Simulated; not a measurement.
# CsAl3: structure types compared, part 2 of 3

Aim: relax 2 candidate structures of CsAl3 by the same steps and rank them by energy.

DFT PBE, scalar-relativistic, plane waves, PAW.

## 5. Changing settings: xc lda

input.yaml reads:

```yaml
crystal:
  lattice:
    - [4.7903207284, 0.0, 0.0]
    - [0.0, 4.7903207284, 0.0]
    - [0.0, 0.0, 4.7903207284]
  atoms:
    - { symbol: Cs, position: [0.0, 0.0, 0.0] }
    - { symbol: Al, position: [0.0, 0.5, 0.5] }
    - { symbol: Al, position: [0.5, 0.0, 0.5] }
    - { symbol: Al, position: [0.5, 0.5, 0.0] }
basis:
  ecutwfc: 420
kpoints:
  mp_grid: { grid: [10, 10, 10] }
hamiltonian:
  xc: lda
scf:
  occupations: { method: gaussian, width: 0.1 }
output:
  forces: true
  eigenvalues: true
  stress: true
relax:
  adjacent_minimum: "off"
  f_tol: 0.01
  max_steps: 80
  cell: { stress_tol: 0.05 }
```

On the command line:

```console
> dft run input.yaml --threads 1 --pin off --max-ram 2560MiB --backend cpu --events-out ev --progress --plain --runs-dir out
```

The program printed, cut to the lines that bear on the results:

```text
Warning: RAYON_NUM_THREADS=1 ignored (pool sized by the plan → 1); use --threads N
[...]
Pseudopotentials: kind: paw
Pseudopotential: Cs, paw, valence charge 9, recommended cutoff 420 eV (normal), Cs.paw
Pseudopotential: Al, paw, valence charge 3, recommended cutoff 420 eV (normal), Al.paw
Functional definition: SPW92
[...]
Crystal: 4 atoms, lattice volume = 109.924 Å³
Basis set: ecut = 420 eV, 2109 PW (Γ)
[...]
  cell:  # Å, volume = 101.1054 Å³
    - [4.658629635651867, 1.5728427879162425e-33, -3.209883240645393e-35]
    - [1.5728427879162425e-33, 4.658629635651867, -6.419766481290786e-35]
    - [9.950638046000717e-34, -6.419766481290786e-35, 4.658629635651867]
  atoms:
    - { symbol: Cs, position: [-3.886445992095212e-34, -8.710999637454827e-35, -3.999393470328215e-48] }
    - { symbol: Al, position: [2.010230685566179e-34, 0.5, 0.5] }
    - { symbol: Al, position: [0.5, -6.70076895189018e-36, 0.5] }
    - { symbol: Al, position: [0.5, 0.5, 2.680307580755276e-35] }
```

It took 27 s on 1 thread of Arm Neoverse V2, shared host; peak memory 0.38 GiB.

| run | ending | energy change | pressure (GPa) | gap (eV) | force (eV/Å) | cycles | time |
| --- | --- | --- | --- | --- | --- | --- | --- |
| step 4 | converged | - | 0.0 | 0.00 | 0.00 | - | 23 s |
| variant | converged | not comparable | 0.0 | 0.00 | 0.00 | - | 27 s |

After a change of functional the difference of the totals has no physical meaning; the final volume goes from 111.44 to 101.11 Å³.

## 6. Candidate B: Cu3Pd type (P4/mmm, No. 123)

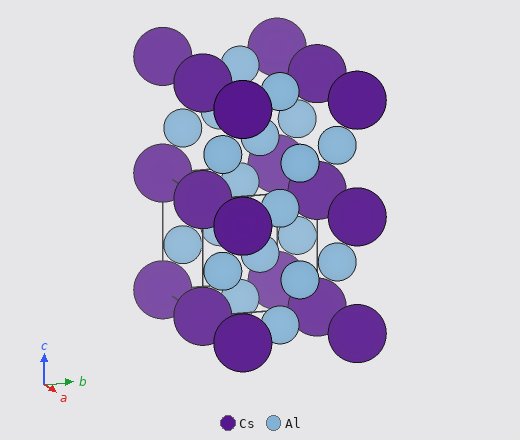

The start of candidate B, seen slightly off an axis (caesium purple, aluminium light blue); 2×1×2 cells, with atoms on the faces drawn twice.

```
Cs Al
1.0
     4.43912    0.00000    0.00000
     0.00000    4.43912    0.00000
     0.00000    0.00000    4.39349
Cs Al
1 3
Cartesian
  0.0000 0.0000 0.0000
  0.0000 2.2196 2.1967
  2.2196 0.0000 2.1967
  2.2196 2.2196 0.0000
```

## 7. A first look at the start (candidate B)

input.yaml reads:

```yaml
crystal:
  lattice:
    - [4.4391157644, 0.0, 0.0]
    - [0.0, 4.4391157644, 0.0]
    - [0.0, 0.0, 4.3934878501]
  atoms:
    - { symbol: Cs, position: [0.0, 0.0, 0.0] }
    - { symbol: Al, position: [0.0, 0.5, 0.5] }
    - { symbol: Al, position: [0.5, 0.0, 0.5] }
    - { symbol: Al, position: [0.5, 0.5, 0.0] }
basis:
  ecutwfc: 420
kpoints:
  mp_grid: { grid: [4, 4, 4] }
hamiltonian:
  xc: pbe
scf:
  occupations: { method: gaussian, width: 0.1 }
  lower_state_search: "off"
output:
  forces: true
  stress: true
  eigenvalues: true
```

On the command line:

```console
> dft run input.yaml --threads 1 --pin off --max-ram 2560MiB --backend cpu --events-out ev --progress --plain --runs-dir out
```

The program printed, cut to the lines that bear on the results:

```text
[...]
SCF converged after 6 iterations
Free energy (F): -7279.354293 eV
[...]
E sigma→0 (E₀):  -7279.343454 eV
Entropy (-TS):   -0.021680 eV (-5.420 meV/atom)
Fermi energy:    8.324922 eV
[...]
--- Forces (eV/Å), atoms counted from 1 ---
  atom   1  Cs    -0.00000000     0.00000000     0.00000000
  atom   2  Al     0.00000000     0.00000000     0.00000000
  atom   3  Al    -0.00000000     0.00000000     0.00000000
  atom   4  Al     0.00000000    -0.00000000     0.00000000
[...]
--- Stress (GPa, compression-positive) ---
        9.997801       0.000000       0.000000
        0.000000       9.997801       0.000000
        0.000000       0.000000       9.787419
  P = ⅓ Tr σ = 9.9277 GPa (99.277 kbar)
--- Band table (eV; the first three rows and the last of 18) ---
  k-point 0: bands = ["-13.6229", "-0.8494", "-0.8494", "-0.8270", "0.4942", "5.6564", "5.7621", "8.1935", "8.1935", "8.2696", "11.6961", "11.7718", "11.7718"]
[...]
```

Run time: 1.4 s. Hardware: 1 thread of Arm Neoverse V2, shared host; peak memory 0.31 GiB.

Read-out: pressure 9.9 GPa, largest force 0.00 eV/Å, gap on this mesh none (metal). With stress or forces this large, a rough relaxation on a coarse mesh goes ahead of the careful one.

## 8. Rough relaxation on the coarse mesh (candidate B)

input.yaml, as its differences from that of step 7:

```diff
@@ -23 +23,6 @@
   eigenvalues: true
+relax:
+  adjacent_minimum: "off"
+  f_tol: 0.04
+  max_steps: 70
+  cell: { stress_tol: 0.4 }
```

On the command line:

```console
> dft run input.yaml --threads 1 --pin off --max-ram 2560MiB --backend cpu --events-out ev --progress --plain --runs-dir out
```

The program printed:

```text
Warning: RAYON_NUM_THREADS=1 ignored (pool sized by the plan → 1); use --threads N
Engine: dft, aarch64-unknown-linux-gnu
Pseudopotentials: kind: paw
Pseudopotential: Cs, paw, valence charge 9, recommended cutoff 420 eV (normal), Cs.paw
Pseudopotential: Al, paw, valence charge 3, recommended cutoff 420 eV (normal), Al.paw
Functional definition: PBE
  parameter kappa = 0.804
  parameter beta = 0.06672455060314922
  exchange = pbe_x(kappa = kappa, mu = beta*pi^2/3)
  correlation = pbe_c(beta = beta)
Crystal: 4 atoms, lattice volume = 86.577 Å³
Basis set: ecut = 420 eV, 1743 PW (Γ), exchange–correlation on 60×60×60 points (8 copies of the dense FFT grid, shifted against one another)
Bands: 13, of which v1, the nominal top of the filled ones, is band 9 counted from 1 (8 counted from 0)
Symmetry: 16 space group operations
Space group: P4/mmm (ITA 123), of the structure as read, at distance tolerance 4.4e-5 Å
k-points: 18 of 64
Non-local potential: Cs, projectors of the file, l = 0: 3, l = 1: 2, l = 2: 2, l = 3: 2
Non-local potential: Al, projectors of the file, l = 0: 2, l = 1: 2, l = 2: 1
PAW form: soft (Blöchl's): semilocal exchange-correlation on the pseudo side does not see the compensation charge
PAW one-centre angular grid: Cs, 194 points (default); XC on 64 Gauss nodes
PAW one-centre angular grid: Al, 110 points (default); XC on 64 Gauss nodes
Initial density: superposition of atomic densities (neutral atoms: chi_scale 0, normalization atom), corrected by the library's trained network
Initial wavefunctions: pseudopotential atomic-orbital guess
Functional: x = pbe(κ = 0.804, μ = 0.2195149727645171), c = pbe(β = 0.06672455060314922)
SCF iter   1: F=—  HF=-7279.355407 eV  |F-HF|=—  |Δ(HF+E_count)|=         —  Δρ=2.90e-3  dr2=1.69e-2  ethr=1.77e-3  ⟨swp⟩=6.9  Hψ=1637  notcnv=0
preconditioner: auto → Kerker (q_TF=auto, 2.100 Å⁻¹)  [metal: Δε(μ)=0.025 eV  Ē_g=7.279 eV  σ=0.100 eV  W_gap=0.14  n_scr=18 (ndim 8)  ℏωp=16.0 eV  f_vac=0.000  D(μ)=4.26/eV (n_scr^D=32)]
SCF iter   2: F=—  HF=-7279.354724 eV  |F-HF|=—  |Δ(HF+E_count)|=   6.83e-4  Δρ=1.54e-3  dr2=5.46e-3  ethr=9.41e-5  ⟨swp⟩=2.0  Hψ=396  notcnv=0
SCF iter   3: F=—  HF=-7279.354197 eV  |F-HF|=—  |Δ(HF+E_count)|=   5.27e-4  Δρ=2.58e-4  dr2=9.80e-5  ethr=3.03e-5  ⟨swp⟩=2.6  Hψ=389  notcnv=0
SCF iter   4: F=—  HF=-7279.354292 eV  |F-HF|=—  |Δ(HF+E_count)|=   9.57e-5  Δρ=5.92e-5  dr2=2.54e-6  ethr=5.45e-7  ⟨swp⟩=2.0  Hψ=377  notcnv=0
SCF iter   5: F=—  HF=-7279.354293 eV  |F-HF|=—  |Δ(HF+E_count)|=   8.23e-7  Δρ=1.42e-5  dr2=1.88e-7  ethr=1.41e-8  ⟨swp⟩=1.6  Hψ=269  notcnv=0
SCF iter   6: F=-7279.354293 eV  HF=-7279.354293 eV  |F-HF|=6.21e-10  |Δ(HF+E_count)|=   2.84e-8  Δρ=1.89e-6  dr2=3.49e-9  ethr=5.56e-10  ⟨swp⟩=5.5  Hψ=1060  notcnv=0
SCF 1 converged in 6 iterations: F = -7279.354293 eV  dr2 = 3.49e-9
relax step   1: F+E_penalty+E_count = -7279.35429332 eV  Δ(F+E_penalty+E_count) = +0.000e0 eV  max|allowed force component| = 9.121e-31 eV/Å  Δτ_max = 0.0000 Å  P = +9.928 GPa  Ω = 86.577 Å³  (6 SCF iters, dr2 threshold 1.00e-7 eV, accepted)
Crystal: 4 atoms, lattice volume = 99.737 Å³
Basis set: ecut = 420 eV, 1935 PW (Γ), exchange–correlation on 60×60×60 points (8 copies of the dense FFT grid, shifted against one another)
Initial density: handed on by an earlier stage of this run
Initial wavefunctions: those handed on with the density
iter 1 solved again at ethr=2.03e-4 eV; its pass at ethr=3.10e-3 eV (dr2=3.66e-2 eV) is discarded
SCF iter   1: F=—  HF=-7279.870803 eV  |F-HF|=—  |Δ(HF+E_count)|=         —  Δρ=4.10e-3  dr2=3.77e-2  ethr=2.03e-4  ⟨swp⟩=1.0  Hψ=1810  notcnv=0
preconditioner: auto → Resta (q_TF=auto, 2.051 Å⁻¹)  ε∞=5.5  [insulator: Δε(μ)=0.178 eV  Ē_g=6.990 eV  σ=0.100 eV  W_gap=0.58  n_scr=18 (ndim 8)  ℏωp=14.9 eV  f_vac=0.000  D(μ)=2.10/eV (n_scr^D=18)  ε∞_Penn≈5.5]
SCF iter   2: F=—  HF=-7279.858505 eV  |F-HF|=—  |Δ(HF+E_count)|=   1.23e-2  Δρ=2.07e-3  dr2=9.20e-3  ethr=2.03e-4  ⟨swp⟩=1.8  Hψ=359  notcnv=0
SCF iter   3: F=—  HF=-7279.854612 eV  |F-HF|=—  |Δ(HF+E_count)|=   3.89e-3  Δρ=3.90e-4  dr2=1.62e-4  ethr=5.11e-5  ⟨swp⟩=2.2  Hψ=383  notcnv=0
SCF iter   4: F=—  HF=-7279.854423 eV  |F-HF|=—  |Δ(HF+E_count)|=   1.89e-4  Δρ=3.93e-5  dr2=1.70e-6  ethr=9.00e-7  ⟨swp⟩=2.3  Hψ=340  notcnv=0
SCF iter   5: F=-7279.854423 eV  HF=-7279.854423 eV  |F-HF|=3.69e-9  |Δ(HF+E_count)|=   2.30e-7  Δρ=5.70e-6  dr2=4.08e-8  ethr=2.22e-9  ⟨swp⟩=6.4  Hψ=1165  notcnv=0
SCF 2 converged in 5 iterations: F = -7279.854423 eV  dr2 = 4.08e-8
relax step   2: F+E_penalty+E_count = -7279.85442343 eV  Δ(F+E_penalty+E_count) = -5.001e-1 eV  max|allowed force component| = 3.821e-31 eV/Å  Δτ_max = 0.0000 Å  P = +3.003 GPa  Ω = 99.737 Å³  energy of the carried Pulay correction = -1.881e-3 eV  (5 SCF iters, dr2 threshold 4.00e-7 eV, accepted)
Crystal: 4 atoms, lattice volume = 106.807 Å³
Basis set: ecut = 420 eV, 2103 PW (Γ), exchange–correlation on 60×60×60 points (8 copies of the dense FFT grid, shifted against one another)
iter 1 solved again at ethr=2.12e-5 eV; its pass at ethr=3.10e-3 eV (dr2=3.82e-3 eV) is discarded
SCF iter   1: F=—  HF=-7279.936748 eV  |F-HF|=—  |Δ(HF+E_count)|=         —  Δρ=1.45e-3  dr2=4.00e-3  ethr=2.12e-5  ⟨swp⟩=2.0  Hψ=1790  notcnv=0
preconditioner: auto → Resta (q_TF=auto, 2.028 Å⁻¹)  ε∞=5.5  [insulator: Δε(μ)=0.204 eV  Ē_g=6.794 eV  σ=0.100 eV  W_gap=0.64  n_scr=18 (ndim 8)  ℏωp=14.4 eV  f_vac=0.000  D(μ)=2.07/eV (n_scr^D=10)  ε∞_Penn≈5.5]
SCF iter   2: F=—  HF=-7279.935542 eV  |F-HF|=—  |Δ(HF+E_count)|=   1.21e-3  Δρ=8.11e-4  dr2=1.22e-3  ethr=2.12e-5  ⟨swp⟩=1.5  Hψ=302  notcnv=0
SCF iter   3: F=—  HF=-7279.935081 eV  |F-HF|=—  |Δ(HF+E_count)|=   4.62e-4  Δρ=1.39e-4  dr2=2.49e-5  ethr=6.77e-6  ⟨swp⟩=2.7  Hψ=404  notcnv=0
SCF iter   4: F=—  HF=-7279.934866 eV  |F-HF|=—  |Δ(HF+E_count)|=   2.15e-4  Δρ=1.39e-5  dr2=2.35e-7  ethr=2.22e-9  ⟨swp⟩=5.2  Hψ=1283  notcnv=0
SCF iter   5: F=-7279.934866 eV  HF=-7279.934866 eV  |F-HF|=4.82e-11  |Δ(HF+E_count)|=   8.97e-8  Δρ=2.89e-6  dr2=1.14e-8  ethr=1.31e-9  ⟨swp⟩=2.3  Hψ=843  notcnv=0
SCF 3 converged in 5 iterations: F = -7279.934866 eV  dr2 = 1.14e-8
relax step   3: F+E_penalty+E_count = -7279.93486580 eV  Δ(F+E_penalty+E_count) = -8.044e-2 eV  max|allowed force component| = 7.642e-31 eV/Å  Δτ_max = 0.0000 Å  P = +0.795 GPa  Ω = 106.807 Å³  energy of the carried Pulay correction = -2.786e-3 eV  (5 SCF iters, dr2 threshold 4.00e-7 eV, accepted)
Crystal: 4 atoms, lattice volume = 110.743 Å³
Basis set: ecut = 420 eV, 2109 PW (Γ), exchange–correlation on 60×60×60 points (8 copies of the dense FFT grid, shifted against one another)
iter 1 solved again at ethr=4.80e-6 eV; its pass at ethr=3.10e-3 eV (dr2=8.65e-4 eV) is discarded
SCF iter   1: F=—  HF=-7279.943144 eV  |F-HF|=—  |Δ(HF+E_count)|=         —  Δρ=7.05e-4  dr2=9.03e-4  ethr=4.80e-6  ⟨swp⟩=2.0  Hψ=1795  notcnv=0
preconditioner: auto → Resta (q_TF=auto, 2.016 Å⁻¹)  ε∞=5.4  [insulator: Δε(μ)=0.192 eV  Ē_g=6.711 eV  σ=0.100 eV  W_gap=0.65  n_scr=18 (ndim 8)  ℏωp=14.1 eV  f_vac=0.000  D(μ)=2.21/eV (n_scr^D=18)  ε∞_Penn≈5.4]
SCF iter   2: F=—  HF=-7279.942908 eV  |F-HF|=—  |Δ(HF+E_count)|=   2.37e-4  Δρ=4.10e-4  dr2=3.11e-4  ethr=4.80e-6  ⟨swp⟩=1.0  Hψ=234  notcnv=0
SCF iter   3: F=—  HF=-7279.942622 eV  |F-HF|=—  |Δ(HF+E_count)|=   2.85e-4  Δρ=6.34e-5  dr2=5.10e-6  ethr=1.73e-6  ⟨swp⟩=2.7  Hψ=390  notcnv=0
SCF iter   4: F=-7279.942623 eV  HF=-7279.942623 eV  |F-HF|=6.28e-9  |Δ(HF+E_count)|=   3.51e-7  Δρ=8.14e-6  dr2=8.76e-8  ethr=2.22e-9  ⟨swp⟩=7.2  Hψ=1214  notcnv=0
SCF 4 converged in 4 iterations: F = -7279.942623 eV  dr2 = 8.76e-8
relax step   4: F+E_penalty+E_count = -7279.94262274 eV  Δ(F+E_penalty+E_count) = -7.757e-3 eV  max|allowed force component| = 5.473e-30 eV/Å  Δτ_max = 0.0000 Å  P = -0.092 GPa  Ω = 110.743 Å³  energy of the carried Pulay correction = -3.262e-3 eV  (4 SCF iters, dr2 threshold 4.00e-7 eV, accepted)
Basis set: ecut = 420 eV, 2109 PW (Γ), exchange–correlation on 72×72×72 points (8 copies of the dense FFT grid, shifted against one another)
Initial wavefunctions: pseudopotential atomic-orbital guess (no wavefunctions were taken with the density)
iter 1 solved again at ethr=2.06e-7 eV; its pass at ethr=3.10e-3 eV (dr2=3.70e-5 eV) is discarded
SCF iter   1: F=—  HF=-7279.953501 eV  |F-HF|=—  |Δ(HF+E_count)|=         —  Δρ=1.57e-4  dr2=3.25e-6  ethr=2.06e-7  ⟨swp⟩=3.1  Hψ=2288  notcnv=0
preconditioner: auto → Resta (q_TF=auto, 2.016 Å⁻¹)  ε∞=5.4  [insulator: Δε(μ)=0.191 eV  Ē_g=6.701 eV  σ=0.100 eV  W_gap=0.65  n_scr=18 (ndim 8)  ℏωp=14.1 eV  f_vac=0.000  D(μ)=2.21/eV (n_scr^D=18)  ε∞_Penn≈5.4]
SCF iter   2: F=—  HF=-7279.953468 eV  |F-HF|=—  |Δ(HF+E_count)|=   3.31e-5  Δρ=8.28e-5  dr2=9.00e-7  ethr=1.81e-8  ⟨swp⟩=2.0  Hψ=325  notcnv=0
SCF iter   3: F=—  HF=-7279.953486 eV  |F-HF|=—  |Δ(HF+E_count)|=   1.80e-5  Δρ=2.67e-6  dr2=3.54e-9  ethr=5.00e-9  ⟨swp⟩=2.0  Hψ=379  notcnv=0
SCF iter   4: F=-7279.953486 eV  HF=-7279.953486 eV  |F-HF|=8.37e-11  |Δ(HF+E_count)|=   9.51e-9  Δρ=2.84e-7  dr2=6.53e-11  ethr=1.42e-11  ⟨swp⟩=4.8  Hψ=987  notcnv=0
SCF 5 converged in 4 iterations: F = -7279.953486 eV  dr2 = 6.53e-11
relax step   5: F+E_penalty+E_count = -7279.95348611 eV  Δ(F+E_penalty+E_count) = -1.086e-2 eV  max|allowed force component| = 1.775e-30 eV/Å  Δτ_max = 0.0000 Å  P = +0.020 GPa  Ω = 110.743 Å³  stress off target by 2.42e-2 GPa  SCF on the basis re-selected at this cell (its energy is not comparable with the rows above)  (4 SCF iters)
basis re-selected at this cell: Δ(F+E_penalty+E_count) = -1.086e-2 eV, ΔP = +0.112 GPa vs the last step (what re-selecting the basis moved, of the pressure what is left beyond the Pulay correction that the steps carried, after the strain that the cell walked since its last selection, with what the two solves' SCF thresholds leave and, on support functions, any second-order correction that the steps lacked; it is no measure of the basis error at this ecutwfc). The dense FFT grid was sized anew with the basis: this SCF ran on 36×36×36 points, the steps before it on 30×30×30, so part of this shift can come from that change (see relax.cell in the input reference). This SCF's stress stands 2.42e-2 GPa from its target on what of the cell is left free (relax.cell.stress_tol is 4.00e-1 GPa) and its largest allowed force component is 1.77e-30 eV/Å (relax.f_tol is 4.00e-2 eV/Å): within both
SCF converged after 4 iterations
Free energy (F): -7279.953486 eV
Harris-Foulkes:  -7279.953486 eV  (|F-HF|=8.37e-11)
Internal energy: -7279.942440 eV  (E = F + TS)
E sigma→0 (E₀):  -7279.947963 eV
Entropy (-TS):   -0.011046 eV (-2.762 meV/atom)
Fermi energy:    5.783581 eV
--- Per-component energies (eV) ---
  E_band       = -19.215737
  E_kinetic    = 201.590316
  E_local      = -234.442151  (includes V_loc(G=0)·N_el)
  E_nonlocal   = 63.475576
  E_hartree    = 94.093648
  E_xc         = -288.545360
  E_vxc        = -206.886627  (∫ρ·V_xc dr)
  E_paw        = -6468.046942  (= ΣΔE_a)
  E_vpaw       = -31.140139  (= ΣTr[D̂ρ^β])
  E_aug_tail   = -0.000007  (compensation charges beyond the density's cutoff)
  E_ewald      = -648.067520
  E_smearing   = -0.011046  (= −TS)
  E_closure    = 0.000000  (closes the sum)
  Σ components = -7279.953486   (vs F -7279.953486, Δ=0.00e0)
--- Forces (eV/Å), atoms counted from 1 ---
  atom   1  Cs     0.00000000    -0.00000000     0.00000000
  atom   2  Al     0.00000000     0.00000000     0.00000000
  atom   3  Al    -0.00000000     0.00000000    -0.00000000
  atom   4  Al    -0.00000000    -0.00000000    -0.00000000
  max |Σ_I F_I| component: 2.37e-30 eV/Å
--- Stress (GPa, compression-positive) ---
        0.018393      -0.000000       0.000000
       -0.000000       0.018393      -0.000000
        0.000000      -0.000000       0.024198
  P = ⅓ Tr σ = 0.0203 GPa (0.203 kbar)
--- Band table (eV; the first three rows and the last of 18) ---
  k-point 0: bands = ["-15.8447", "-2.9463", "-2.9463", "-2.9460", "-1.1835", "3.3706", "3.3735", "5.6183", "5.6183", "5.6203", "8.9378", "8.9378", "8.9383"]
  k-point 1: bands = ["-15.8334", "-3.4291", "-2.9067", "-2.9067", "-0.4386", "2.5513", "3.7215", "5.3827", "5.3827", "6.2988", "7.0051", "7.8793", "7.8793"]
  k-point 2: bands = ["-15.8220", "-3.7683", "-2.8660", "-2.8660", "0.8508", "1.0590", "4.3890", "5.1011", "5.1011", "5.6222", "7.7532", "7.7532", "8.1608"]
  k-point 17: bands = ["-15.7825", "-3.3000", "-3.2992", "-3.2992", "1.6223", "1.6223", "1.6229", "3.1136", "6.0532", "6.0532", "6.0554", "10.3732", "12.2073"]
--- Relaxed structure (4 steps of the walk, 4 accepted, 1 SCFs on fresh bases) ---
  F+E_penalty+E_count = -7279.95348611 eV   max|allowed force component| = 1.775e-30 eV/Å   (the final SCF, on the basis selected at the relaxed cell)
  cell:  # Å, volume = 110.7434 Å³
    - [4.802654409685817, 1.159544489607556e-33, 0.0]
    - [1.159544489607556e-33, 4.802654409685817, 0.0]
    - [0.0, 0.0, 4.801261296475292]
  atoms:
    - { symbol: Cs, position: [-3.2200131883541955e-36, 8.473718916721566e-38, 0.0] }
    - { symbol: Al, position: [4.9147569716984895e-36, 0.49999999999999994, 0.5] }
    - { symbol: Al, position: [0.49999999999999994, 4.2368594583606415e-37, 0.5] }
    - { symbol: Al, position: [0.49999999999999994, 0.49999999999999994, 0.0] }
```

Run time: 8 s. Hardware: 1 thread of Arm Neoverse V2, shared host; peak memory 0.36 GiB.

Relaxation path:

```csv
step,energy from step 1 (eV/cell),largest force component (eV/Å),pressure (GPa),volume (Å³)
1,0.0000,0.0000,9.93,86.58
2,-0.5001,0.0000,3.00,99.74
3,-0.5806,0.0000,0.80,106.81
4,-0.5883,0.0000,-0.09,110.74
5,-0.5992,0.0000,0.02,110.74
```

Step 1 is the start. Step 5 repeats the geometry before it on a plane-wave basis chosen anew for that cell, so its energy need not be comparable with the rows above.

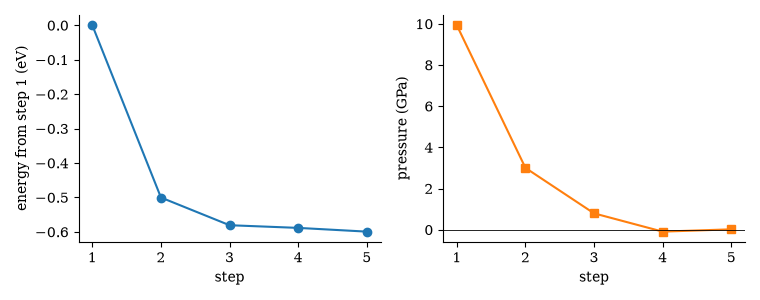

Energy and pressure along the relaxation.

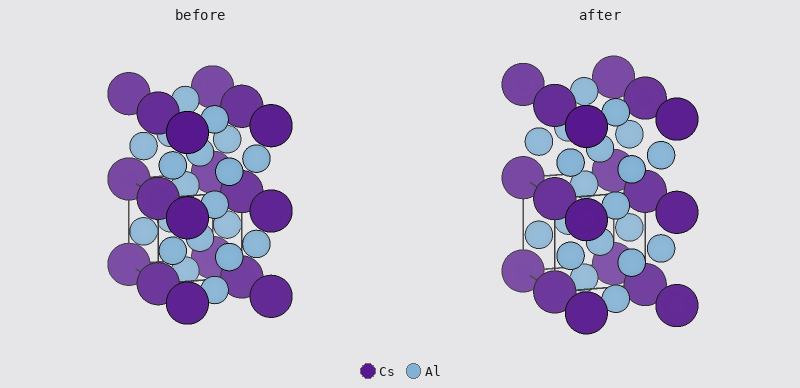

Before and after, at one scale.

|  | before | after | change |
| --- | --- | --- | --- |
| a (Å) | 4.439 | 4.803 | +8.2 % |
| b (Å) | 4.439 | 4.803 | +8.2 % |
| c (Å) | 4.393 | 4.801 | +9.3 % |
| volume (Å³/atom) | 21.64 | 27.69 | +27.9 % |
| shortest distance (Å) | 3.123 | 3.395 | +8.7 % |
| space group (0.01 Å) | P4/mmm | Pm-3m | changed |

The run keeps the 16 symmetry operations of the start, so it could not have lowered the symmetry.

(Continued in part 3 of 3.)
